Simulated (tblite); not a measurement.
**CH$_{5}$ClSi$_{2}$: geometry relaxation**

- system: CH$_{5}$ClSi$_{2}$, multiplicity 3, SMILES [SiH3]C[Si]Cl
- method: GFN2-xTB geometry optimisation, gas phase (tblite 0.8.0)

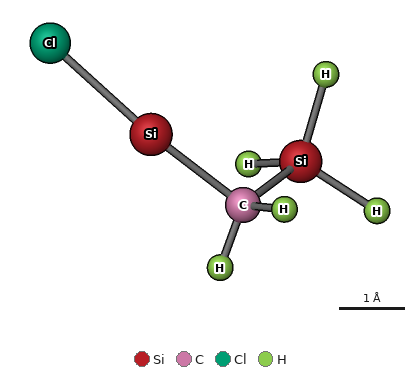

Fig. 1: The input geometry (ball-and-stick view, seen at a tilt). Bond lengths as drawn: Cl–Si 2.12 Å, C–H 1.05 to 1.07 Å, C–Si 1.82 to 1.85 Å and H–Si 1.40 to 1.43 Å.

## The input
```
{"job": {"kind": "relax", "xc": "GFN2-xTB", "basis": "xTB"}, "charge": 0, "multiplicity": 3}
Si    -1.425415     0.701812     0.207076
C     -0.750823    -0.852358    -0.527757
Si     1.066858    -0.826397    -0.470176
Cl    -1.839430     2.607010     1.030649
H     -1.093512    -0.946109    -1.520992
H     -1.131842    -1.683934     0.019075
H      1.508173    -0.608133     0.873836
H      1.564792     0.186167    -1.297854
H      1.591383    -2.084837    -0.910323
```

The first line tells a small driver script what to run in tblite; the rest is the geometry in Å.

Launched with:
```bash
OMP_NUM_THREADS=1 python <driver script> task.json out
```

## The program's output
```
step      E/eV     max force
  0    -342.08447    2.076
  1    -342.25453    1.682
  2    -342.48178    1.209
  3    -342.54594    1.002
  4    -342.59685    0.704
  5    -342.63898    0.480
  6    -342.67492    0.620
  7    -342.70238    0.688
  8    -342.72766    0.674
  9    -342.75355    0.565
 10    -342.78054    0.491
 11    -342.80236    0.407
 12    -342.81863    0.525
 13    -342.83279    0.471
 14    -342.84608    0.360
 15    -342.85629    0.322
 16    -342.86377    0.238
 17    -342.87008    0.273
 18    -342.87601    0.227
 19    -342.88487    0.384
 20    -342.89698    0.444
 21    -342.90936    0.372
 22    -342.91928    0.242
 23    -342.92638    0.217
 24    -342.93189    0.219
 25    -342.93703    0.192
 26    -342.94113    0.175
 27    -342.94444    0.211
 28    -342.94870    0.262
 29    -342.95601    0.286
 30    -342.96675    0.319
 31    -342.97533    0.278
 32    -342.97946    0.241
 33    -342.98197    0.086
 34    -342.98285    0.075
 35    -342.98354    0.070
 36    -342.98443    0.079
 37    -342.98538    0.060
 38    -342.98599    0.037
 39    -342.98619    0.018
 40    -342.98624    0.016
 41    -342.98627    0.016
 42    -342.98632    0.025
 43    -342.98642    0.037
 44    -342.98656    0.038
 45    -342.98669    0.032
 46    -342.98676    0.023
 47    -342.98681    0.024
 48    -342.98689    0.036
 49    -342.98708    0.058
 50    -342.98752    0.083
 51    -342.98833    0.094
 52    -342.98925    0.066
 53    -342.98980    0.073
 54    -342.99026    0.077
 55    -342.99090    0.078
 56    -342.99182    0.114
 57    -342.99287    0.110
 58    -342.99375    0.109
 59    -342.99459    0.090
 60    -342.99553    0.100
 61    -342.99530    0.295
 62    -342.99493    0.260
 63    -342.99884    0.061
 64    -342.99985    0.082
 65    -343.00149    0.108
 66    -343.00230    0.036
 67    -343.00286    0.027
 68    -343.00303    0.022
 69    -343.00310    0.032
 70    -343.00316    0.031
 71    -343.00327    0.040
 72    -343.00344    0.046
 73    -343.00360    0.030
 74    -343.00365    0.021
 75    -343.00369    0.021
 76    -343.00373    0.022
 77    -343.00380    0.030
 78    -343.00388    0.027
 79    -343.00394    0.017
 80    -343.00398    0.017
 81    -343.00402    0.016
 82    -343.00406    0.019
 83    -343.00411    0.022
 84    -343.00418    0.028
 85    -343.00426    0.039
 86    -343.00435    0.042
 87    -343.00444    0.034
 88    -343.00451    0.033
 89    -343.00458    0.030
 90    -343.00463    0.019
 91    -343.00467    0.017
 92    -343.00468    0.008
 93    -343.00469    0.004
```

## Trajectory as extended XYZ (Å, eV, eV/Å), 23 of the 32 frames kept, from step=0 to step=93
```
9
Properties=species:S:1:pos:R:3:forces:R:3 step=0 energy=-342.08447
Si   -1.4254    0.7018    0.2071   -1.8700   0.7440   0.5070
C    -0.7508   -0.8524   -0.5278   -0.2730  -0.4040   0.0390
Si    1.0669   -0.8264   -0.4702    1.4840  -0.8920   0.4110
Cl   -1.8394    2.6070    1.0306    0.4050   0.7270   0.2670
H    -1.0935   -0.9461   -1.5210   -0.3800  -0.2030  -1.2290
H    -1.1318   -1.6839    0.0191   -0.2890  -0.6980   0.4340
H     1.5082   -0.6081    0.8738    0.1770   0.1580   0.7140
H     1.5648    0.1862   -1.2979    0.5030   1.1860  -0.9110
H     1.5914   -2.0848   -0.9103    0.2420  -0.6180  -0.2320
9
Properties=species:S:1:pos:R:3:forces:R:3 step=3 energy=-342.54594
Si   -1.5869    0.7251    0.2358   -0.8110  -0.5770  -0.1160
C    -0.7579   -0.8712   -0.5368    0.1160   0.1440  -0.0170
Si    1.1546   -0.8545   -0.4613   -0.2870   0.3310  -0.1890
Cl   -1.7970    2.6742    1.0536    0.4210   0.2510   0.0330
H    -1.1113   -0.9623   -1.5810    0.1850  -0.0760   0.5140
H    -1.1509   -1.7251    0.0406    0.1390   0.3070  -0.3490
H     1.5256   -0.5959    0.9332    0.0730  -0.0280  -0.0700
H     1.5938    0.2519   -1.3468   -0.0020  -0.2630   0.2200
H     1.6202   -2.1489   -0.9337    0.1660  -0.0890  -0.0260
9
Properties=species:S:1:pos:R:3:forces:R:3 step=9 energy=-342.75355
Si   -1.8338    0.6476    0.2360   -0.1030   0.2390   0.1090
C    -0.7689   -0.8010   -0.5048   -0.2320  -0.2730  -0.0820
Si    1.1273   -0.8351   -0.4633    0.0160   0.1870   0.0240
Cl   -1.6531    2.6542    1.0221    0.1960  -0.4760  -0.2310
H    -1.0769   -0.9681   -1.5359   -0.0410   0.2370  -0.1670
H    -1.1174   -1.7019   -0.0016   -0.0210  -0.0330   0.2270
H     1.5492   -0.6076    0.8993    0.1250   0.0490   0.3720
H     1.6191    0.2217   -1.3239    0.1030   0.2180  -0.1860
H     1.6446   -2.1166   -0.9242   -0.0430  -0.1470  -0.0660
9
Properties=species:S:1:pos:R:3:forces:R:3 step=12 energy=-342.81863
Si   -1.9345    0.6395    0.2450    0.1490  -0.4650  -0.1930
C    -0.8076   -0.7844   -0.4910    0.1560  -0.1080  -0.0730
Si    1.1096   -0.8063   -0.4504    0.0000   0.2400   0.0350
Cl   -1.5557    2.5514    0.9632    0.2030   0.0460  -0.0200
H    -1.0688   -0.9316   -1.5434   -0.1560   0.1010   0.1120
H    -1.1056   -1.7033    0.0176   -0.1560   0.0610  -0.0010
H     1.5736   -0.6098    0.9147    0.0050   0.0650   0.1610
H     1.6421    0.2299   -1.3330   -0.0490   0.0850  -0.0030
H     1.6372   -2.0922   -0.9192   -0.1520  -0.0250  -0.0170
9
Properties=species:S:1:pos:R:3:forces:R:3 step=18 energy=-342.87601
Si   -1.9647    0.5570    0.2276    0.0320   0.1440   0.1300
C    -0.8009   -0.7970   -0.4893   -0.1480  -0.0860  -0.0550
Si    1.1113   -0.7484   -0.4193   -0.1720   0.1380  -0.0500
Cl   -1.4094    2.4463    0.8924    0.1220   0.0130  -0.0260
H    -1.0984   -0.8996   -1.5340    0.1170  -0.1280  -0.0250
H    -1.1288   -1.7079    0.0130    0.0900  -0.1050  -0.1010
H     1.5796   -0.5830    0.9489   -0.0140   0.1100   0.1090
H     1.6358    0.2695   -1.3288   -0.0610   0.1010   0.0780
H     1.5656   -2.0438   -0.9069    0.0340  -0.1890  -0.0590
9
Properties=species:S:1:pos:R:3:forces:R:3 step=21 energy=-342.90936
Si   -1.9752    0.5355    0.2582    0.1600  -0.2480  -0.0690
C    -0.8148   -0.8208   -0.4955   -0.2030   0.0070  -0.0080
Si    1.0991   -0.7041   -0.3953   -0.3680   0.0180  -0.0460
Cl   -1.2457    2.3778    0.8303    0.1340   0.1680   0.0270
H    -1.0968   -0.9373   -1.5421    0.0990   0.1110  -0.1010
H    -1.1276   -1.7588   -0.0402    0.0750  -0.0570   0.1450
H     1.5601   -0.5206    0.9783   -0.0390   0.0480  -0.0040
H     1.5991    0.3390   -1.2912   -0.0410   0.0340   0.0750
H     1.4920   -2.0175   -0.8988    0.1830  -0.0810  -0.0180
9
Properties=species:S:1:pos:R:3:forces:R:3 step=24 energy=-342.93189
Si   -1.9483    0.5139    0.2749   -0.0390   0.0230   0.0400
C    -0.8433   -0.8418   -0.5030    0.0750  -0.1210  -0.0590
Si    1.0551   -0.6835   -0.3864    0.1360  -0.1190   0.0140
Cl   -1.1476    2.3545    0.7979    0.0760   0.0350  -0.0140
H    -1.0842   -0.9494   -1.5598   -0.0780   0.0950  -0.0770
H    -1.1174   -1.7953   -0.0560   -0.0700  -0.0190   0.1030
H     1.5378   -0.4797    0.9863   -0.1350  -0.0200  -0.1300
H     1.5676    0.3794   -1.2569   -0.0990  -0.0360   0.0600
H     1.4704   -2.0049   -0.8934    0.1330   0.1620   0.0630
9
Properties=species:S:1:pos:R:3:forces:R:3 step=30 energy=-342.96675
Si   -1.9082    0.5001    0.3223    0.1560  -0.2350  -0.1160
C    -0.8598   -0.9023   -0.5268   -0.1740   0.2450   0.1070
Si    1.0310   -0.6801   -0.3822   -0.2210  -0.0120   0.0450
Cl   -0.9458    2.2947    0.7200    0.0390   0.0570  -0.0020
H    -1.1286   -0.9393   -1.5864   -0.0120  -0.0950   0.1670
H    -1.1580   -1.8465   -0.0686    0.0040   0.0710  -0.1480
H     1.4322   -0.4310    0.9932   -0.0050  -0.0420   0.1610
H     1.4630    0.4414   -1.1977    0.0320   0.1140  -0.1570
H     1.5644   -1.9438   -0.8702    0.1810  -0.1020  -0.0570
9
Properties=species:S:1:pos:R:3:forces:R:3 step=33 energy=-342.98197
Si   -1.8852    0.4899    0.3372    0.0180  -0.0360   0.0100
C    -0.8754   -0.9049   -0.5248   -0.0420   0.0050   0.0110
Si    1.0143   -0.6812   -0.3814    0.0170   0.0090   0.0380
Cl   -0.8631    2.2599    0.6816    0.0190   0.0840   0.0090
H    -1.1580   -0.9406   -1.5753    0.0050  -0.0240  -0.0500
H    -1.1821   -1.8533   -0.0902    0.0150  -0.0330   0.0060
H     1.3819   -0.4245    1.0093   -0.0170  -0.0670   0.0340
H     1.4183    0.4669   -1.1896    0.0010  -0.0200  -0.0670
H     1.6395   -1.9189   -0.8631   -0.0150   0.0830   0.0080
9
Properties=species:S:1:pos:R:3:forces:R:3 step=39 energy=-342.98619
Si   -1.8639    0.4930    0.3474   -0.0020   0.0010   0.0040
C    -0.8785   -0.9112   -0.5295    0.0100  -0.0010   0.0060
Si    1.0110   -0.6784   -0.3774   -0.0160  -0.0060   0.0010
Cl   -0.8634    2.2866    0.6831   -0.0040  -0.0010  -0.0150
H    -1.1626   -0.9497   -1.5811    0.0080   0.0060   0.0090
H    -1.1841   -1.8597   -0.0923    0.0130   0.0050   0.0040
H     1.3620   -0.4491    1.0224   -0.0090  -0.0110   0.0070
H     1.4062    0.4576   -1.2069    0.0040   0.0170   0.0000
H     1.6636   -1.8959   -0.8622   -0.0050  -0.0100  -0.0140
9
Properties=species:S:1:pos:R:3:forces:R:3 step=42 energy=-342.98632
Si   -1.8678    0.4922    0.3473    0.0020  -0.0060   0.0010
C    -0.8782   -0.9098   -0.5281   -0.0020   0.0060   0.0040
Si    1.0099   -0.6766   -0.3766    0.0240   0.0030  -0.0060
Cl   -0.8626    2.2828    0.6798   -0.0030   0.0090  -0.0120
H    -1.1602   -0.9485   -1.5799   -0.0010   0.0030   0.0020
H    -1.1811   -1.8591   -0.0915    0.0030  -0.0040   0.0070
H     1.3639   -0.4502    1.0234   -0.0120  -0.0100  -0.0030
H     1.4090    0.4592   -1.2069   -0.0060  -0.0020   0.0160
H     1.6573   -1.8967   -0.8640   -0.0040   0.0010  -0.0090
9
Properties=species:S:1:pos:R:3:forces:R:3 step=48 energy=-342.98689
Si   -1.8605    0.4912    0.3550    0.0000  -0.0030   0.0060
C    -0.8752   -0.9102   -0.5250   -0.0020  -0.0050  -0.0040
Si    1.0133   -0.6782   -0.3782   -0.0320  -0.0070   0.0140
Cl   -0.8629    2.2912    0.6611   -0.0040   0.0060  -0.0130
H    -1.1604   -0.9470   -1.5759   -0.0090  -0.0060  -0.0010
H    -1.1750   -1.8601   -0.0873   -0.0070   0.0050  -0.0030
H     1.3470   -0.4674    1.0283    0.0270  -0.0030   0.0090
H     1.4030    0.4663   -1.1976    0.0180   0.0190   0.0050
H     1.6609   -1.8925   -0.8769    0.0080  -0.0040  -0.0110
9
Properties=species:S:1:pos:R:3:forces:R:3 step=51 energy=-342.98833
Si   -1.8456    0.4863    0.3818    0.0050   0.0070  -0.0110
C    -0.8757   -0.9104   -0.5221    0.0090  -0.0270   0.0170
Si    1.0153   -0.6852   -0.3751   -0.0890   0.0090   0.0280
Cl   -0.8715    2.3122    0.5933   -0.0100   0.0060  -0.0120
H    -1.1774   -0.9499   -1.5690    0.0230   0.0170   0.0240
H    -1.1709   -1.8579   -0.0768   -0.0180  -0.0170  -0.0140
H     1.3385   -0.5165    1.0394    0.0370  -0.0180   0.0150
H     1.4062    0.4869   -1.1482    0.0290   0.0670  -0.0340
H     1.6712   -1.8723   -0.9198    0.0150  -0.0440  -0.0130
9
Properties=species:S:1:pos:R:3:forces:R:3 step=54 energy=-342.99026
Si   -1.8356    0.4838    0.4088   -0.0070   0.0080  -0.0150
C    -0.8709   -0.9039   -0.5108   -0.0050  -0.0220   0.0440
Si    1.0197   -0.6917   -0.3697    0.0260   0.0130  -0.0190
Cl   -0.9261    2.3492    0.5067    0.0000   0.0230  -0.0120
H    -1.1857   -0.9499   -1.5536    0.0340   0.0320   0.0270
H    -1.1556   -1.8491   -0.0557   -0.0510  -0.0540  -0.0220
H     1.3562   -0.5955    1.0512    0.0190  -0.0270  -0.0330
H     1.4377    0.5118   -1.0852   -0.0160   0.0130   0.0000
H     1.6505   -1.8615   -0.9882    0.0010   0.0130   0.0290
9
Properties=species:S:1:pos:R:3:forces:R:3 step=60 energy=-342.99553
Si   -1.7955    0.4913    0.4690    0.0450   0.0780   0.0090
C    -0.8685   -0.9101   -0.4701    0.0280   0.0090  -0.0170
Si    1.0309   -0.7087   -0.3656   -0.0150   0.0050   0.0680
Cl   -1.0109    2.4198    0.3043   -0.0430  -0.0900  -0.0080
H    -1.2016   -0.9260   -1.5077    0.0290   0.0150  -0.0130
H    -1.1721   -1.8592   -0.0310    0.0200   0.0370  -0.0130
H     1.3838   -0.7750    1.0533    0.0240   0.0000  -0.0180
H     1.4588    0.5652   -0.9463   -0.0730  -0.0430   0.0060
H     1.6653   -1.8041   -1.1023   -0.0150  -0.0100  -0.0150
9
Properties=species:S:1:pos:R:3:forces:R:3 step=63 energy=-342.99884
Si   -1.7669    0.4995    0.4997    0.0120   0.0290   0.0140
C    -0.8640   -0.9049   -0.4547    0.0240   0.0080  -0.0020
Si    1.0359   -0.7190   -0.3581    0.0070  -0.0140   0.0590
Cl   -1.0593    2.4338    0.2021   -0.0190  -0.0270  -0.0080
H    -1.2071   -0.9126   -1.4887    0.0250   0.0160  -0.0190
H    -1.1693   -1.8523   -0.0152    0.0000   0.0150  -0.0130
H     1.3999   -0.8573    1.0527    0.0220  -0.0070  -0.0190
H     1.4632    0.5811   -0.8731   -0.0580  -0.0160  -0.0110
H     1.6579   -1.7752   -1.1612   -0.0130  -0.0040  -0.0010
9
Properties=species:S:1:pos:R:3:forces:R:3 step=69 energy=-343.00310
Si   -1.7026    0.5298    0.5612   -0.0050  -0.0230   0.0220
C    -0.8505   -0.8919   -0.4124    0.0010   0.0070  -0.0050
Si    1.0525   -0.7471   -0.3367   -0.0030  -0.0050  -0.0040
Cl   -1.1874    2.4567   -0.0144    0.0020   0.0140  -0.0080
H    -1.2031   -0.8660   -1.4431    0.0080   0.0060  -0.0090
H    -1.1789   -1.8369    0.0128   -0.0050   0.0080  -0.0040
H     1.4593   -1.0446    1.0353    0.0100   0.0000   0.0080
H     1.4592    0.6011   -0.7257   -0.0100   0.0090  -0.0070
H     1.6417   -1.7080   -1.2736    0.0030  -0.0150   0.0060
9
Properties=species:S:1:pos:R:3:forces:R:3 step=72 energy=-343.00344
Si   -1.7066    0.5260    0.5614    0.0010  -0.0070   0.0080
C    -0.8510   -0.8911   -0.4156    0.0120  -0.0010   0.0020
Si    1.0528   -0.7485   -0.3375   -0.0320   0.0280   0.0130
Cl   -1.1835    2.4562    0.0009   -0.0010   0.0080  -0.0050
H    -1.1978   -0.8633   -1.4484   -0.0040   0.0080   0.0020
H    -1.1839   -1.8352    0.0080    0.0050  -0.0050  -0.0140
H     1.4633   -1.0324    1.0353    0.0060   0.0010   0.0250
H     1.4508    0.5985   -0.7402    0.0000   0.0040  -0.0070
H     1.6459   -1.7172   -1.2603    0.0130  -0.0370  -0.0250
9
Properties=species:S:1:pos:R:3:forces:R:3 step=75 energy=-343.00369
Si   -1.7143    0.5200    0.5567   -0.0010   0.0030   0.0040
C    -0.8512   -0.8916   -0.4213    0.0000  -0.0050  -0.0020
Si    1.0510   -0.7443   -0.3387    0.0080  -0.0070  -0.0020
Cl   -1.1700    2.4550    0.0320   -0.0030   0.0030  -0.0040
H    -1.1926   -0.8656   -1.4560   -0.0120   0.0160   0.0060
H    -1.1837   -1.8367    0.0000    0.0080  -0.0110  -0.0110
H     1.4601   -1.0060    1.0401    0.0010   0.0100   0.0070
H     1.4456    0.5966   -0.7667    0.0020  -0.0130   0.0000
H     1.6454   -1.7341   -1.2425   -0.0030   0.0050   0.0020
9
Properties=species:S:1:pos:R:3:forces:R:3 step=81 energy=-343.00402
Si   -1.7159    0.5146    0.5586    0.0020   0.0020   0.0150
C    -0.8516   -0.8928   -0.4249    0.0010   0.0020   0.0030
Si    1.0509   -0.7462   -0.3379   -0.0090   0.0070   0.0090
Cl   -1.1634    2.4519    0.0485   -0.0050  -0.0050  -0.0030
H    -1.1933   -0.8537   -1.4591    0.0060  -0.0030  -0.0010
H    -1.1843   -1.8426   -0.0144   -0.0030   0.0000  -0.0060
H     1.4625   -0.9803    1.0459   -0.0110   0.0030  -0.0100
H     1.4380    0.5893   -0.7866    0.0150   0.0020  -0.0050
H     1.6473   -1.7470   -1.2266    0.0040  -0.0070  -0.0030
9
Properties=species:S:1:pos:R:3:forces:R:3 step=84 energy=-343.00418
Si   -1.7195    0.5118    0.5631    0.0040   0.0130   0.0150
C    -0.8517   -0.8898   -0.4240    0.0110  -0.0130  -0.0140
Si    1.0504   -0.7465   -0.3379    0.0140   0.0200  -0.0140
Cl   -1.1689    2.4505    0.0542   -0.0070  -0.0110   0.0000
H    -1.1904   -0.8467   -1.4591   -0.0040  -0.0040   0.0030
H    -1.1815   -1.8432   -0.0193   -0.0160   0.0040  -0.0030
H     1.4622   -0.9722    1.0462   -0.0060   0.0000   0.0070
H     1.4448    0.5835   -0.7986    0.0050  -0.0030   0.0030
H     1.6447   -1.7542   -1.2210   -0.0020  -0.0060   0.0030
9
Properties=species:S:1:pos:R:3:forces:R:3 step=90 energy=-343.00463
Si   -1.7009    0.5096    0.5914    0.0110  -0.0150  -0.0050
C    -0.8469   -0.8842   -0.4222   -0.0080   0.0050   0.0050
Si    1.0568   -0.7527   -0.3415   -0.0030  -0.0020   0.0170
Cl   -1.2092    2.4499    0.0369    0.0010   0.0060  -0.0020
H    -1.1924   -0.8216   -1.4537   -0.0040   0.0020  -0.0040
H    -1.1860   -1.8394   -0.0298    0.0050  -0.0030   0.0000
H     1.4626   -0.9735    1.0462   -0.0020  -0.0040  -0.0120
H     1.4594    0.5732   -0.8043    0.0050   0.0100  -0.0060
H     1.6467   -1.7681   -1.2195   -0.0040   0.0010   0.0070
9
Properties=species:S:1:pos:R:3:forces:R:3 step=93 energy=-343.00469
Si   -1.6981    0.5070    0.5939   -0.0010   0.0040   0.0000
C    -0.8474   -0.8847   -0.4233    0.0000  -0.0010  -0.0020
Si    1.0559   -0.7510   -0.3408   -0.0020   0.0020   0.0010
Cl   -1.2073    2.4481    0.0388   -0.0010  -0.0010   0.0000
H    -1.1929   -0.8196   -1.4548   -0.0030   0.0010   0.0000
H    -1.1856   -1.8411   -0.0332    0.0040  -0.0010   0.0000
H     1.4604   -0.9685    1.0472    0.0010  -0.0030  -0.0010
H     1.4603    0.5729   -0.8094    0.0000   0.0020   0.0000
H     1.6450   -1.7698   -1.2147    0.0020  -0.0040   0.0020
```

## Key numbers

| quantity | value |
| --- | --- |
| outcome | converged |
| total energy | −343.0047 eV |
| hardware | 1 CPU thread, shared host |
| wall time | 1 s |
| peak memory | 0.18 GiB |

Hardware: one thread of Arm Neoverse V1. The machine was shared with other jobs.
